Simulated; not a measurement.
System: Ga2SbP3.

Input file:

```
crystal:
  lattice:
    - [-2.09291688, 2.83137998, 6.44295991]
    - [2.09291688, -2.83137998, 6.44295991]
    - [2.09291688, 2.83137998, -6.44295991]
  atoms:
    - { symbol: Ga, position: [0.670004, 0.670004, 0.0] }
    - { symbol: Ga, position: [0.329996, 0.329996, 0.0] }
    - { symbol: Sb, position: [0.0, 0.0, 0.0] }
    - { symbol: P, position: [0.5, 0.0, 0.5] }
    - { symbol: P, position: [0.147654, 0.647654, 0.5] }
    - { symbol: P, position: [0.852346, 0.352346, 0.5] }
kpoints:
  mp_grid: { grid: [6, 6, 6] }
hamiltonian:
  xc: pbesol
scf:
  occupations: { method: fermi_dirac, width: 0.03 }
relax:
  f_tol: 0.01
  cell: {}
  max_steps: 120
output:
  write_density: true
  write_potential: true
  elf: true
  volumetric_format: npy
```

Launched as:

```sh
dft run input.yaml --threads 2 --pin off --max-ram 29491MiB --backend cpu --events-out ev --progress --plain --runs-dir out
```

Below, planes, directions and counts refer to the conventional cell (a = 3.72 Å, b = 5.28 Å, c = 11.03 Å, α = 90.00°, β = 90.00°, γ = 90.00°).

The fields are those of the relaxed geometry.

Space group Immm; a cell that goes back to a database of computed crystals (as listed there, or changed since), not necessarily the ambient phase; started from the Li2TiO3-71 prototype, which need not be the ambient phase.

Level of theory: DFT, PBEsol, plane waves, PAW.

Q: What can the converged valence pseudo-density and electron localisation function tell about the bonding?

A: Ga–P (2.57 Å): the density is about 0.36 e/Å³ at the midpoint; the ELF peaks at about 0.85 in the valence shell of P, 0.9 Å from its nucleus, and is about 0.60 at the midpoint.
Sb–P (2.69 Å): the density is about 0.39 e/Å³ at the midpoint; the ELF peaks at about 0.85 in the valence shell of P, 0.8 Å from its nucleus, and is about 0.60 at the midpoint.

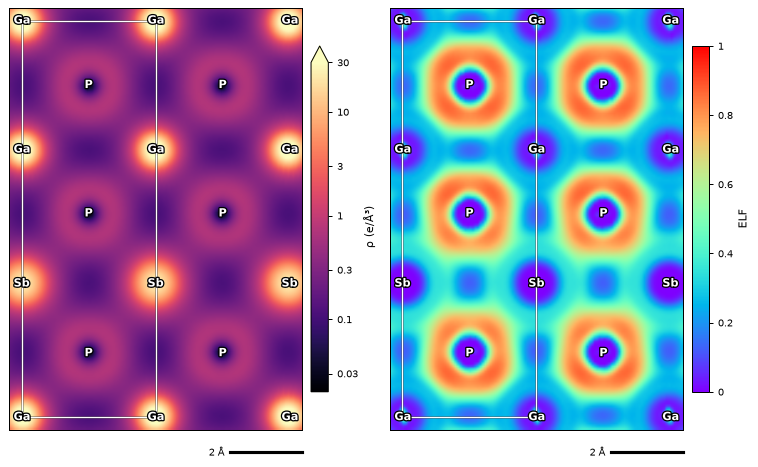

Computed valence pseudo-density and electron localisation function on the (010) plane of the conventional cell, in this order. 

Cost: the PBEsol relaxation behind this (6 atoms in its input) took 53 s (wall time) on 2 threads of AMD EPYC 7R13 (Zen 3), with a peak memory of 0.76 GiB. The host was shared, and the program was a development build.
